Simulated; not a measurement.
# Cd2SeO: how the settings move a single-point run, part 2 of 2

Aim: see which settings change the result for Cd2SeO, by how much, and at what cost. The cell is built on a prototype (ordering on wurtzite) and needn't be the phase found in nature.

Reference level DFT, PBE, plane waves, PAW.

### Step 5. Changed: occupations.method tetrahedron, width left out

File input.yaml:

```yaml
crystal:
  lattice:
    - [3.9326260986, 0.0, 0.0]
    - [-1.9663130493, 3.405754105, 0.0]
    - [0.0, 0.0, 6.5492775178]
  atoms:
    - { symbol: O, position: [0.6666666667, 0.3333333333, 0.0053175422] }
    - { symbol: Se, position: [0.3333333333, 0.6666666667, 0.4876715637] }
    - { symbol: Cd, position: [0.6666666667, 0.3333333333, 0.6732963316] }
    - { symbol: Cd, position: [0.3333333333, 0.6666666667, 0.0837145625] }
kpoints:
  mp_grid: { grid: [6, 6, 4] }
hamiltonian:
  xc: pbe
scf:
  occupations: { method: tetrahedron }
  n_extra_bands: 5
output:
  forces: true
  stress: true
  eigenvalues: true
```

On the command line:

```
$ dft run input.yaml --threads 4 --pin off --max-ram 3686MiB --backend cpu --events-out ev --progress --plain --runs-dir out
```

The log of the run:

```text
Warning: output.forces, output.stress, relax.cell or npt_langevin: where a Kohn–Sham band that disperses or a degenerate level is filled in part under the method tetrahedron, the forces or the stress that this run publishes need not agree with its energy (scf.occupations.method in the input reference, under Limitations); prefer a smearing scheme for the forces or the stress
Warning: RAYON_NUM_THREADS=4 ignored (pool sized by the plan → 4); use --threads N
scf.n_extra_bands = 5 over 31 filled bands (N_el = 62.0): the run solves 36 bands
[... 10 set-up lines as earlier in the session ...]
Crystal: 4 atoms, lattice volume = 87.718 Å³
Basis set: ecut = 420 eV, 1761 PW (Γ), exchange–correlation on 54×54×90 points (8 copies of the dense FFT grid, shifted against one another)
Bands: 36, of which v1, the nominal top of the filled ones, is band 31 counted from 1 (30 counted from 0)
[... 2 set-up lines as earlier in the session ...]
k-points: 24 of 144 (time reversal used)
[... 10 set-up lines as earlier in the session ...]
SCF iter   1: F=—  HF=-22545.651177 eV  |F-HF|=—  |Δ(HF+E_count)|=         —  Δρ=1.99e-3  dr2=7.89e-3  ethr=1.77e-3  ⟨swp⟩=6.2  Hψ=3245  notcnv=0
preconditioner: auto → none  [metal: no gap  n_scr=22 (ndim 8)  ℏωp=23.8 eV  f_vac=0.157  sad-step TF]
SCF iter   2: F=—  HF=-22545.651755 eV  |F-HF|=—  |Δ(HF+E_count)|=   5.79e-4  Δρ=1.20e-3  dr2=4.53e-3  ethr=1.27e-5  ⟨swp⟩=2.0  Hψ=1314  notcnv=0  defer=23
SCF iter   3: F=—  HF=-22545.650563 eV  |F-HF|=—  |Δ(HF+E_count)|=   1.19e-3  Δρ=9.41e-4  dr2=8.23e-4  ethr=7.30e-6  ⟨swp⟩=3.0  Hψ=1506  notcnv=0  defer=23
SCF iter   4: F=—  HF=-22545.650493 eV  |F-HF|=—  |Δ(HF+E_count)|=   7.00e-5  Δρ=5.70e-4  dr2=3.43e-4  ethr=1.33e-6  ⟨swp⟩=2.7  Hψ=1393  notcnv=0  defer=23
SCF iter   5: F=—  HF=-22545.650426 eV  |F-HF|=—  |Δ(HF+E_count)|=   6.75e-5  Δρ=9.91e-5  dr2=1.57e-5  ethr=5.53e-7  ⟨swp⟩=2.1  Hψ=1373  notcnv=0  defer=23
SCF iter   6: F=—  HF=-22545.650343 eV  |F-HF|=—  |Δ(HF+E_count)|=   8.30e-5  Δρ=4.51e-5  dr2=1.97e-6  ethr=2.53e-8  ⟨swp⟩=3.0  Hψ=1376  notcnv=0  defer=23
SCF iter   7: F=—  HF=-22545.650343 eV  |F-HF|=—  |Δ(HF+E_count)|=   5.53e-7  Δρ=1.78e-5  dr2=3.33e-7  ethr=3.17e-9  ⟨swp⟩=2.9  Hψ=1406  notcnv=0  defer=23
SCF iter   8: F=-22545.650343 eV  HF=-22545.650343 eV  |F-HF|=5.24e-9  |Δ(HF+E_count)|=   1.51e-7  Δρ=7.00e-6  dr2=6.54e-8  ethr=1.61e-10  ⟨swp⟩=6.0  Hψ=3251  notcnv=0
SCF 1 converged in 8 iterations: F = -22545.650343 eV  dr2 = 6.54e-8
SCF converged after 8 iterations
Stability not checked: this state was not tested for a lower state beside it, because cold or Methfessel-Paxton smearing, or corrected tetrahedra, fill the levels in a way that the test cannot read (fill_not_monotonic; see scf.lower_state_search)
Free energy (F): -22545.650343 eV
Harris-Foulkes:  -22545.650343 eV  (|F-HF|=5.24e-9)
Internal energy: -22545.650343 eV  (E = F + TS)
E sigma→0 (E₀):  -22545.650343 eV
Fermi energy:    8.864983 eV
--- Per-component energies (eV) ---
  E_band       = -1332.544773
  E_kinetic    = 1301.998233
  E_local      = -9995.294784  (includes V_loc(G=0)·N_el)
  E_nonlocal   = -479.474699
  E_hartree    = 4686.399407
  E_xc         = -530.872459
  E_vxc        = -634.737442  (∫ρ·V_xc dr)
  E_paw        = -10236.409560  (= ΣΔE_a)
  E_vpaw       = -897.838595  (= ΣTr[D̂ρ^β])
  E_aug_tail   = 0.001819  (compensation charges beyond the density's cutoff)
  E_ewald      = -7291.998301
  E_smearing   = -0.000000  (= −TS)
  E_closure    = -0.000000  (closes the sum)
  Σ components = -22545.650343   (vs F -22545.650343, Δ=0.00e0)
--- Forces (eV/Å), atoms counted from 1 ---
  atom   1  O     -0.00000000    -0.00000000     0.07426379
  atom   2  Se     0.00000000    -0.00000000    -0.06470484
  atom   3  Cd     0.00000000     0.00000000    -0.05389604
  atom   4  Cd     0.00000000     0.00000000     0.04438841
  max |Σ_I F_I| component: 5.13e-5 eV/Å
--- Stress (GPa, compression-positive) ---
        2.265687       0.000000       0.000000
        0.000000       2.265687      -0.000000
        0.000000      -0.000000       2.400066
  P = ⅓ Tr σ = 2.3105 GPa (23.105 kbar)
--- Band table (eV; the first three rows and the last of 24) ---
  k-point 0: bands = ["-93.0481", "-92.9305", "-54.1933", "-54.0954", "-54.0954", "-54.0368", "-54.0368", "-53.9493", "-38.0708", "-38.0515", "-38.0515", "-37.9944", "-37.9944", "-8.6878", "-4.1168", "0.5743", "0.5743", "0.5999", "0.7442", "0.7442", "0.9860", "0.9860", "1.1814", "1.1814", "1.2496", "3.7587", "6.9152", "6.9152", "7.5247", "7.8197", "8.8650", "8.8650", "12.1521", "15.1636", "16.1427", "16.1427"]
  k-point 1: bands = ["-93.0481", "-92.9305", "-54.1933", "-54.0954", "-54.0954", "-54.0368", "-54.0368", "-53.9493", "-38.0708", "-38.0515", "-38.0515", "-37.9944", "-37.9944", "-8.6859", "-4.1098", "0.5788", "0.5788", "0.6164", "0.7266", "0.7266", "1.0050", "1.0050", "1.0309", "1.1745", "1.1745", "4.2479", "6.5224", "6.9387", "6.9387", "8.8402", "8.8402", "8.9402", "11.9017", "14.2633", "16.1225", "16.1225"]
  k-point 2: bands = ["-93.0481", "-92.9305", "-54.1933", "-54.0954", "-54.0954", "-54.0368", "-54.0368", "-53.9493", "-38.0708", "-38.0514", "-38.0514", "-37.9944", "-37.9944", "-8.6840", "-4.1027", "0.5848", "0.5848", "0.6723", "0.7085", "0.7085", "0.8068", "1.0250", "1.0250", "1.1657", "1.1657", "4.9941", "5.6907", "6.9630", "6.9630", "8.8148", "8.8148", "9.8886", "11.2798", "13.6910", "16.1087", "16.1087"]
  k-point 23: bands = ["-93.0480", "-92.9305", "-54.1932", "-54.0962", "-54.0961", "-54.0375", "-54.0374", "-53.9492", "-38.0707", "-38.0515", "-38.0515", "-37.9942", "-37.9942", "-8.5675", "-3.6177", "0.6333", "0.6804", "0.7807", "0.9113", "1.0189", "1.0295", "1.0869", "1.0891", "1.4672", "1.5916", "4.3179", "4.5819", "5.4488", "6.2686", "6.5968", "7.3629", "12.1777", "12.8114", "13.2218", "13.3038", "15.7854"]
```

Run time: 3 s. Hardware: 4 threads of Arm Neoverse N1, shared host; peak memory 0.38 GiB.

Changing the smearing leaves the energy as it was (0.0 meV/atom).

### Step 6. Changing settings: preconditioner resta

File input.yaml:

```yaml
crystal:
  lattice:
    - [3.9326260986, 0.0, 0.0]
    - [-1.9663130493, 3.405754105, 0.0]
    - [0.0, 0.0, 6.5492775178]
  atoms:
    - { symbol: O, position: [0.6666666667, 0.3333333333, 0.0053175422] }
    - { symbol: Se, position: [0.3333333333, 0.6666666667, 0.4876715637] }
    - { symbol: Cd, position: [0.6666666667, 0.3333333333, 0.6732963316] }
    - { symbol: Cd, position: [0.3333333333, 0.6666666667, 0.0837145625] }
kpoints:
  mp_grid: { grid: [6, 6, 4] }
hamiltonian:
  xc: pbe
scf:
  occupations: { method: fermi_dirac, width: 0.02 }
  n_extra_bands: 5
  mixing: { preconditioner: resta }
output:
  forces: true
  stress: true
  eigenvalues: true
```

On the command line:

```
$ dft run input.yaml --threads 4 --pin off --max-ram 3686MiB --backend cpu --events-out ev --progress --plain --runs-dir out
```

The log of the run:

```text
Warning: RAYON_NUM_THREADS=4 ignored (pool sized by the plan → 4); use --threads N
scf.n_extra_bands = 5 over 31 filled bands (N_el = 62.0): the run solves 36 bands
[... 10 set-up lines as earlier in the session ...]
Crystal: 4 atoms, lattice volume = 87.718 Å³
Basis set: ecut = 420 eV, 1761 PW (Γ), exchange–correlation on 54×54×90 points (8 copies of the dense FFT grid, shifted against one another)
Bands: 36, of which v1, the nominal top of the filled ones, is band 31 counted from 1 (30 counted from 0)
[... 2 set-up lines as earlier in the session ...]
k-points: 24 of 144 (time reversal used)
[... 10 set-up lines as earlier in the session ...]
SCF iter   1: F=—  HF=-22545.651745 eV  |F-HF|=—  |Δ(HF+E_count)|=         —  Δρ=1.99e-3  dr2=7.83e-3  ethr=1.77e-3  ⟨swp⟩=6.2  Hψ=3247  notcnv=0
preconditioner: resta → Resta (q_TF=auto, 2.575 Å⁻¹)  ε∞=5.2, the Penn estimate 5.197011582028078  [insulator: Δε(μ)=0.166 eV  Ē_g=11.612 eV  σ=0.020 eV  W_gap=0.71  ℏωp=23.8 eV]
SCF iter   2: F=—  HF=-22545.651735 eV  |F-HF|=—  |Δ(HF+E_count)|=   9.76e-6  Δρ=1.17e-3  dr2=2.76e-3  ethr=1.26e-5  ⟨swp⟩=2.0  Hψ=1340  notcnv=0  defer=20
SCF iter   3: F=—  HF=-22545.651307 eV  |F-HF|=—  |Δ(HF+E_count)|=   4.28e-4  Δρ=1.12e-3  dr2=1.45e-3  ethr=4.45e-6  ⟨swp⟩=2.0  Hψ=1374  notcnv=0  defer=20
SCF iter   4: F=—  HF=-22545.651048 eV  |F-HF|=—  |Δ(HF+E_count)|=   2.59e-4  Δρ=3.26e-4  dr2=1.10e-4  ethr=2.34e-6  ⟨swp⟩=2.0  Hψ=1356  notcnv=0  defer=20
SCF iter   5: F=—  HF=-22545.651039 eV  |F-HF|=—  |Δ(HF+E_count)|=   8.59e-6  Δρ=1.08e-4  dr2=1.65e-5  ethr=1.78e-7  ⟨swp⟩=2.0  Hψ=1272  notcnv=0  defer=20
SCF iter   6: F=—  HF=-22545.650958 eV  |F-HF|=—  |Δ(HF+E_count)|=   8.18e-5  Δρ=3.67e-5  dr2=1.50e-6  ethr=2.67e-8  ⟨swp⟩=2.0  Hψ=1346  notcnv=0  defer=20
SCF iter   7: F=—  HF=-22545.650959 eV  |F-HF|=—  |Δ(HF+E_count)|=   1.74e-6  Δρ=1.76e-5  dr2=3.06e-7  ethr=2.42e-9  ⟨swp⟩=2.0  Hψ=1398  notcnv=0  defer=20
SCF iter   8: F=-22545.650959 eV  HF=-22545.650959 eV  |F-HF|=6.94e-8  |Δ(HF+E_count)|=   1.83e-8  Δρ=5.71e-6  dr2=3.82e-8  ethr=1.61e-10  ⟨swp⟩=7.7  Hψ=3478  notcnv=0
SCF 1 converged in 8 iterations: F = -22545.650959 eV  dr2 = 3.82e-8
SCF converged after 8 iterations
Free energy (F): -22545.650959 eV
Harris-Foulkes:  -22545.650959 eV  (|F-HF|=6.94e-8)
Internal energy: -22545.650012 eV  (E = F + TS)
E sigma→0 (E₀):  -22545.650486 eV
Entropy (-TS):   -0.000947 eV (-0.237 meV/atom)
Fermi energy:    8.879301 eV
--- Per-component energies (eV) ---
  E_band       = -1332.562021
  E_kinetic    = 1301.995328
  E_local      = -9995.274041  (includes V_loc(G=0)·N_el)
  E_nonlocal   = -479.474862
  E_hartree    = 4686.380726
  E_xc         = -530.871973
  E_vxc        = -634.736808  (∫ρ·V_xc dr)
  E_paw        = -10236.408710  (= ΣΔE_a)
  E_vpaw       = -897.836732  (= ΣTr[D̂ρ^β])
  E_aug_tail   = 0.001819  (compensation charges beyond the density's cutoff)
  E_ewald      = -7291.998301
  E_smearing   = -0.000947  (= −TS)
  E_closure    = -0.000000  (closes the sum)
  Σ components = -22545.650959   (vs F -22545.650959, Δ=0.00e0)
--- Forces (eV/Å), atoms counted from 1 ---
  atom   1  O      0.00000000     0.00000000     0.07428016
  atom   2  Se     0.00000000    -0.00000000    -0.06504872
  atom   3  Cd    -0.00000000     0.00000000    -0.05054463
  atom   4  Cd    -0.00000000    -0.00000000     0.04132250
  max |Σ_I F_I| component: 9.31e-6 eV/Å
--- Stress (GPa, compression-positive) ---
        2.257419       0.000000       0.000000
        0.000000       2.257419      -0.000000
        0.000000      -0.000000       2.419125
  P = ⅓ Tr σ = 2.3113 GPa (23.113 kbar)
--- Band table (eV; the first three rows and the last of 24) ---
  k-point 0: bands = ["-93.0459", "-92.9318", "-54.1912", "-54.0933", "-54.0933", "-54.0381", "-54.0381", "-53.9504", "-38.0739", "-38.0546", "-38.0546", "-37.9980", "-37.9980", "-8.6855", "-4.1194", "0.5756", "0.5756", "0.6005", "0.7433", "0.7433", "0.9876", "0.9876", "1.1812", "1.1812", "1.2499", "3.7588", "6.9174", "6.9174", "7.5255", "7.8205", "8.8624", "8.8624", "12.1506", "15.1635", "16.1412", "16.1412"]
  k-point 1: bands = ["-93.0459", "-92.9318", "-54.1912", "-54.0933", "-54.0933", "-54.0381", "-54.0381", "-53.9504", "-38.0739", "-38.0546", "-38.0546", "-37.9980", "-37.9980", "-8.6836", "-4.1124", "0.5802", "0.5802", "0.6171", "0.7258", "0.7258", "1.0065", "1.0065", "1.0311", "1.1742", "1.1742", "4.2480", "6.5233", "6.9410", "6.9410", "8.8376", "8.8376", "8.9409", "11.9006", "14.2630", "16.1210", "16.1210"]
  k-point 2: bands = ["-93.0459", "-92.9318", "-54.1912", "-54.0932", "-54.0932", "-54.0381", "-54.0381", "-53.9504", "-38.0739", "-38.0546", "-38.0546", "-37.9980", "-37.9980", "-8.6817", "-4.1053", "0.5863", "0.5863", "0.6738", "0.7077", "0.7077", "0.8061", "1.0266", "1.0266", "1.1653", "1.1653", "4.9940", "5.6918", "6.9653", "6.9653", "8.8120", "8.8120", "9.8894", "11.2793", "13.6901", "16.1072", "16.1072"]
  k-point 23: bands = ["-93.0459", "-92.9318", "-54.1911", "-54.0940", "-54.0939", "-54.0389", "-54.0388", "-53.9503", "-38.0737", "-38.0547", "-38.0546", "-37.9978", "-37.9977", "-8.5651", "-3.6204", "0.6343", "0.6806", "0.7819", "0.9118", "1.0182", "1.0291", "1.0884", "1.0898", "1.4687", "1.5908", "4.3194", "4.5804", "5.4507", "6.2665", "6.5976", "7.3624", "12.1775", "12.8114", "13.2235", "13.3040", "15.7853"]
```

Run time: 3.1 s. Hardware: 4 threads of Arm Neoverse N1, shared host; peak memory 0.38 GiB.

The changed mixing doesn't alter the result here (within 0.5 meV/atom).

### Step 7. Variant: mp_grid.grid [4, 4, 4]

File input.yaml:

```yaml
crystal:
  lattice:
    - [3.9326260986, 0.0, 0.0]
    - [-1.9663130493, 3.405754105, 0.0]
    - [0.0, 0.0, 6.5492775178]
  atoms:
    - { symbol: O, position: [0.6666666667, 0.3333333333, 0.0053175422] }
    - { symbol: Se, position: [0.3333333333, 0.6666666667, 0.4876715637] }
    - { symbol: Cd, position: [0.6666666667, 0.3333333333, 0.6732963316] }
    - { symbol: Cd, position: [0.3333333333, 0.6666666667, 0.0837145625] }
kpoints:
  mp_grid: { grid: [4, 4, 4] }
hamiltonian:
  xc: pbe
scf:
  occupations: { method: fermi_dirac, width: 0.02 }
  n_extra_bands: 5
output:
  forces: true
  stress: true
  eigenvalues: true
```

On the command line:

```
$ dft run input.yaml --threads 4 --pin off --max-ram 3686MiB --backend cpu --events-out ev --progress --plain --runs-dir out
```

The log of the run:

```text
Warning: RAYON_NUM_THREADS=4 ignored (pool sized by the plan → 4); use --threads N
scf.n_extra_bands = 5 over 31 filled bands (N_el = 62.0): the run solves 36 bands
[... 10 set-up lines as earlier in the session ...]
Crystal: 4 atoms, lattice volume = 87.718 Å³
Basis set: ecut = 420 eV, 1761 PW (Γ), exchange–correlation on 54×54×90 points (8 copies of the dense FFT grid, shifted against one another)
Bands: 36, of which v1, the nominal top of the filled ones, is band 31 counted from 1 (30 counted from 0)
[... 2 set-up lines as earlier in the session ...]
k-points: 13 of 64 (time reversal used)
[... 10 set-up lines as earlier in the session ...]
SCF iter   1: F=—  HF=-22545.625180 eV  |F-HF|=—  |Δ(HF+E_count)|=         —  Δρ=1.91e-3  dr2=5.69e-3  ethr=1.77e-3  ⟨swp⟩=6.2  Hψ=1747  notcnv=0
preconditioner: auto → LDOS  [insulator: Δε(μ)=0.166 eV  Ē_g=11.631 eV  σ=0.020 eV  W_gap=0.71  n_scr=22 (ndim 8)  ℏωp=23.8 eV  f_vac=0.157  D(μ)=1.25/eV (n_scr^D=2)  ε∞_Penn≈5.2  β→1.0]
SCF iter   2: F=—  HF=-22545.626087 eV  |F-HF|=—  |Δ(HF+E_count)|=   9.07e-4  Δρ=1.46e-3  dr2=3.48e-3  ethr=9.17e-6  ⟨swp⟩=2.4  Hψ=887  notcnv=0  defer=11
SCF iter   3: F=—  HF=-22545.625228 eV  |F-HF|=—  |Δ(HF+E_count)|=   8.59e-4  Δρ=4.06e-4  dr2=3.16e-4  ethr=5.61e-6  ⟨swp⟩=2.0  Hψ=847  notcnv=0  defer=11
SCF iter   4: F=—  HF=-22545.625165 eV  |F-HF|=—  |Δ(HF+E_count)|=   6.25e-5  Δρ=1.12e-4  dr2=1.87e-5  ethr=5.10e-7  ⟨swp⟩=2.0  Hψ=666  notcnv=0  defer=11
SCF iter   5: F=—  HF=-22545.625080 eV  |F-HF|=—  |Δ(HF+E_count)|=   8.58e-5  Δρ=5.60e-5  dr2=2.85e-6  ethr=3.02e-8  ⟨swp⟩=2.0  Hψ=692  notcnv=0  defer=11
SCF iter   6: F=—  HF=-22545.625079 eV  |F-HF|=—  |Δ(HF+E_count)|=   3.17e-7  Δρ=1.62e-5  dr2=2.56e-7  ethr=4.60e-9  ⟨swp⟩=2.0  Hψ=686  notcnv=0  defer=11
SCF iter   7: F=-22545.625079 eV  HF=-22545.625079 eV  |F-HF|=2.66e-10  |Δ(HF+E_count)|=   1.72e-8  Δρ=4.66e-6  dr2=1.46e-8  ethr=1.61e-10  ⟨swp⟩=7.4  Hψ=1739  notcnv=0
SCF 1 converged in 7 iterations: F = -22545.625079 eV  dr2 = 1.46e-8
SCF converged after 7 iterations
Free energy (F): -22545.625079 eV
Harris-Foulkes:  -22545.625079 eV  (|F-HF|=2.66e-10)
Internal energy: -22545.623169 eV  (E = F + TS)
E sigma→0 (E₀):  -22545.624124 eV
Entropy (-TS):   -0.001911 eV (-0.478 meV/atom)
Fermi energy:    8.878287 eV
--- Per-component energies (eV) ---
  E_band       = -1332.215142
  E_kinetic    = 1302.128433
  E_local      = -9995.648683  (includes V_loc(G=0)·N_el)
  E_nonlocal   = -479.496019
  E_hartree    = 4686.694234
  E_xc         = -530.896899
  E_vxc        = -634.769762  (∫ρ·V_xc dr)
  E_paw        = -10236.407754  (= ΣΔE_a)
  E_vpaw       = -897.825772  (= ΣTr[D̂ρ^β])
  E_aug_tail   = 0.001819  (compensation charges beyond the density's cutoff)
  E_ewald      = -7291.998301
  E_smearing   = -0.001911  (= −TS)
  E_closure    = 0.000000  (closes the sum)
  Σ components = -22545.625079   (vs F -22545.625079, Δ=0.00e0)
--- Forces (eV/Å), atoms counted from 1 ---
  atom   1  O     -0.00000000    -0.00000000     0.06967457
  atom   2  Se     0.00000000    -0.00000000    -0.06010289
  atom   3  Cd     0.00000000     0.00000000    -0.03109895
  atom   4  Cd     0.00000000    -0.00000000     0.02149945
  max |Σ_I F_I| component: 2.78e-5 eV/Å
--- Stress (GPa, compression-positive) ---
        2.393344       0.000000       0.000000
        0.000000       2.393344      -0.000000
        0.000000      -0.000000       2.432888
  P = ⅓ Tr σ = 2.4065 GPa (24.065 kbar)
--- Band table (eV; the first three rows and the last of 13) ---
  k-point 0: bands = ["-93.0287", "-92.9427", "-54.1749", "-54.0757", "-54.0757", "-54.0490", "-54.0490", "-53.9614", "-38.0661", "-38.0461", "-38.0461", "-37.9871", "-37.9871", "-8.6677", "-4.1197", "0.5849", "0.5849", "0.6037", "0.7376", "0.7376", "0.9994", "0.9994", "1.1786", "1.1786", "1.2526", "3.7632", "6.9353", "6.9353", "7.5337", "7.8293", "8.8603", "8.8603", "12.1482", "15.1697", "16.1354", "16.1354"]
  k-point 1: bands = ["-93.0287", "-92.9427", "-54.1748", "-54.0756", "-54.0756", "-54.0490", "-54.0490", "-53.9614", "-38.0661", "-38.0461", "-38.0461", "-37.9871", "-37.9871", "-8.6658", "-4.1128", "0.5899", "0.5899", "0.6217", "0.7206", "0.7206", "1.0179", "1.0179", "1.0323", "1.1712", "1.1712", "4.2526", "6.5311", "6.9592", "6.9592", "8.8351", "8.8351", "8.9500", "11.9005", "14.2654", "16.1152", "16.1152"]
  k-point 2: bands = ["-93.0287", "-92.9427", "-54.1748", "-54.0756", "-54.0756", "-54.0490", "-54.0490", "-53.9614", "-38.0661", "-38.0461", "-38.0461", "-37.9871", "-37.9871", "-8.6638", "-4.1058", "0.5968", "0.5968", "0.6860", "0.7024", "0.7024", "0.7998", "1.0381", "1.0381", "1.1615", "1.1615", "4.9980", "5.7002", "6.9839", "6.9839", "8.8093", "8.8093", "9.8996", "11.2816", "13.6885", "16.1013", "16.1013"]
  k-point 12: bands = ["-93.0287", "-92.9426", "-54.1748", "-54.0765", "-54.0761", "-54.0498", "-54.0495", "-53.9613", "-38.0660", "-38.0461", "-38.0461", "-37.9870", "-37.9868", "-8.5599", "-3.6751", "0.6262", "0.6882", "0.7874", "0.8883", "0.9385", "1.0215", "1.1100", "1.1298", "1.3867", "1.4431", "4.3360", "4.7695", "5.8019", "6.5065", "6.8459", "7.2491", "11.6796", "12.9082", "13.2715", "13.6290", "15.8279"]
```

Run time: 1.8 s. Hardware: 4 threads of Arm Neoverse N1, shared host; peak memory 0.36 GiB.

Changing the k-point mesh moves the energy by +6.5 meV/atom. Sampling errors of the energy have no fixed sign.

### Step 8. Comparison

What follows sums up all 2 parts.

| run | ending | energy change | pressure (GPa) | gap (eV) | force (eV/Å) | cycles | time |
| --- | --- | --- | --- | --- | --- | --- | --- |
| reference | converged | 0 | 2.3 | 0.00 | 0.07 | 7 | 4.1 s |
| 1: ecutwfc 750 | converged | -3.1 meV/atom | 2.3 | 0.00 | 0.07 | 7 | 7.3 s |
| 2: mixing.ndim 2 | converged | 0.0 meV/atom | 2.3 | 0.00 | 0.07 | 7 | 3.9 s |
| 3: occupations.method tetrahedron, width left out | converged | 0.0 meV/atom (σ→0) | 2.3 | 0.00 | 0.07 | 8 | 3 s |
| 4: preconditioner resta | converged | 0.0 meV/atom | 2.3 | 0.00 | 0.07 | 8 | 3.1 s |
| 5: mp_grid.grid [4, 4, 4] | converged | +6.5 meV/atom | 2.4 | 0.00 | 0.07 | 7 | 1.8 s |

Times don't compare one to one where runs were asked for different outputs or read a saved state (see the inputs); cycles may leave out searches for a lower state.

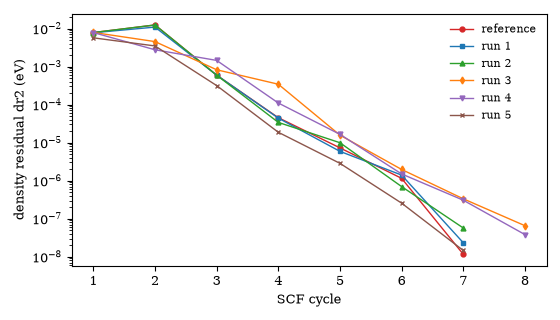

Residual by cycle in the longest SCF loop of each run; runs are numbered as in the table.

**Reading.** Semilocal functionals close small gaps, so the missing gap need not be the real solid's. Of the variants the dearest is «ecutwfc 750» (7.3 s), the cheapest «mp_grid.grid [4, 4, 4]» (1.8 s), on a shared host.
